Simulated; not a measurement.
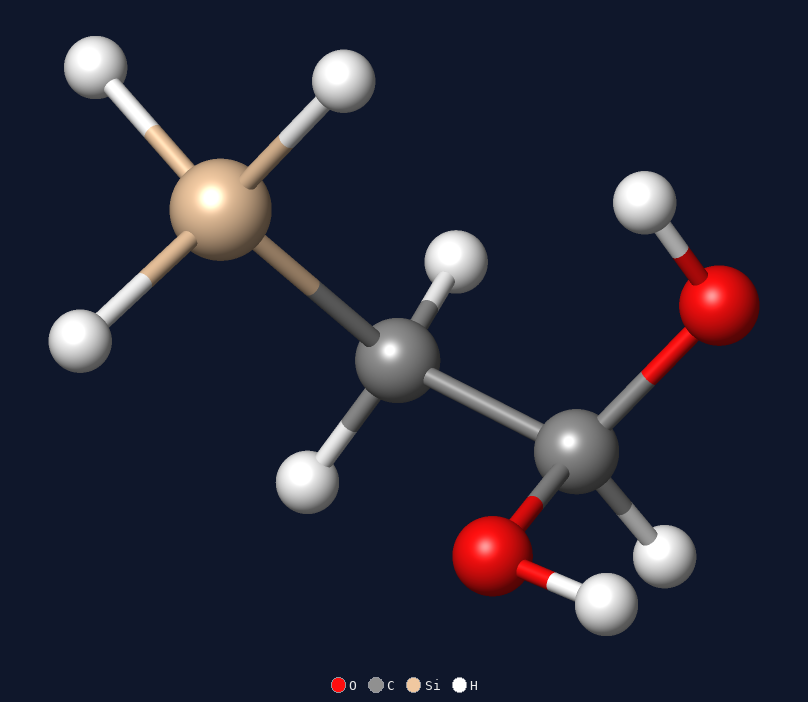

The picture comes from a calculation with the program.

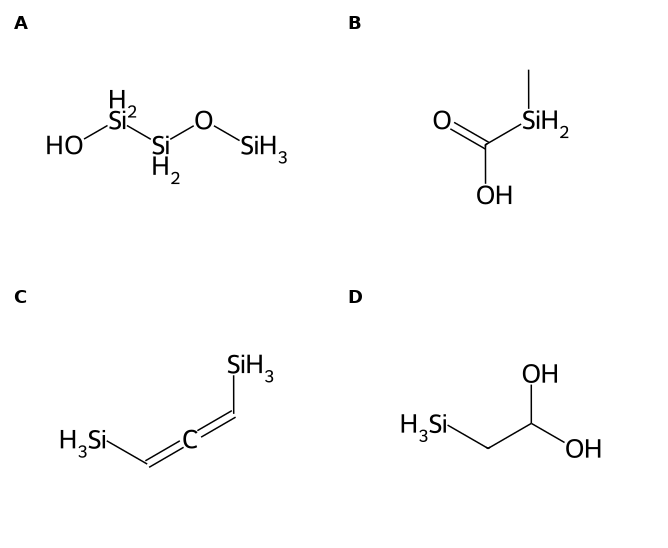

### Which structural formula matches the 3D model?

D, `OC(O)C[SiH3]`.

Run times: 4 timed runs behind this (inputs of 11 to 13 atoms) took 14 s to 3.7 min of wall time each, on 4 threads of Arm Neoverse V1. The hosts were shared, and the program was a development build.
